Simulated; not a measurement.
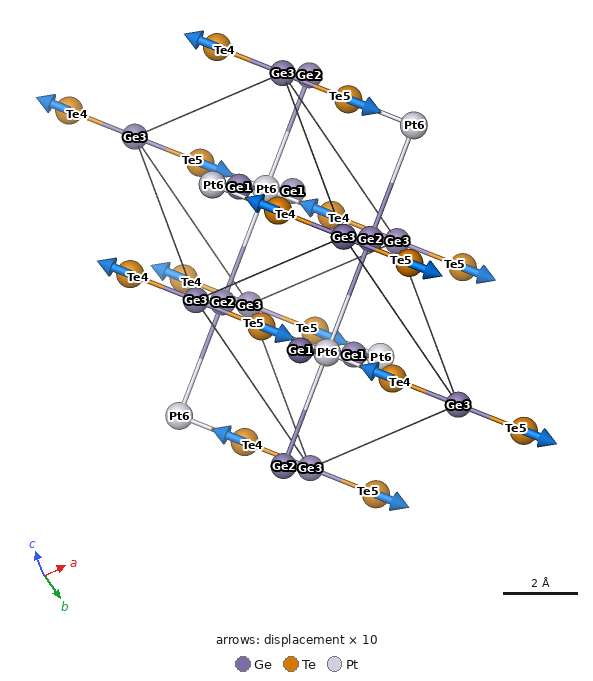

A relaxation of crystalline Ge₃Te₂Pt (a generated structure, set up in I4/mmm) (coarse preliminary run). The starting structure is drawn; blue arrows show the displacements (the part carried along by the change of the cell is left out), magnified 10 times.

A ball-and-stick model of the cell of the calculation, seen from a free direction.

Level of theory: DFT PBE, scalar-relativistic, plane waves, PAW. (plane-wave cutoff 420 eV; k-point mesh 4 × 4 × 4; occupations gaussian; smearing width 0.1 eV; no spin polarisation; cell and atoms relaxed; force threshold 0.04 eV/Å; at most 70 steps)

Which element moves most?

Tellurium: up to 0.10 Å, against 0.00 Å for germanium.

What did the optimiser do to the structure, and how much energy did it gain?

The largest moves relative to the cell, 0.10 Å, are those of Te4 and Te5. Te5 goes along [1 1 0]. Ge and Pt stay in place. The drawn cell changes as follows: a = b = c 6.091 → 6.678 Å (+9.6 %), α 114.4° → 134.1°, β 114.4° → 134.1°, γ 100.0° → 66.9°; the volume changes by −11.4 %. Near-neighbour distances that change, for instance: Ge3–Te4 1.957 → 2.886 Å, Te4–Pt6 1.957 → 2.685 Å, Ge1–Ge3 3.300 → 2.604 Å, Ge1–Pt6 3.300 → 2.604 Å. New bonds form: Ge1–Ge3 (3.30 → 2.60 Å), Ge2–Ge3 (3.30 → 2.60 Å). The space group stays I4/mmm (No. 139). Over 14 accepted moves (16 points after the start) the energy falls by 20.635 eV per cell of the calculation. The largest force component goes from 8.4 to 0.033 eV/Å. The pressure goes from 47.81 to −0.19 GPa. At 2 points the geometry stayed and the basis and grid were re-selected for the new cell (energy shift of 0.529 eV per cell of the calculation at most each time). The run took 2.5 min on 1 thread of Intel(R) Xeon(R) Platinum 8375C CPU @ 2.90GHz (Ice Lake), with other jobs on the host, peak memory 0.58 GiB.
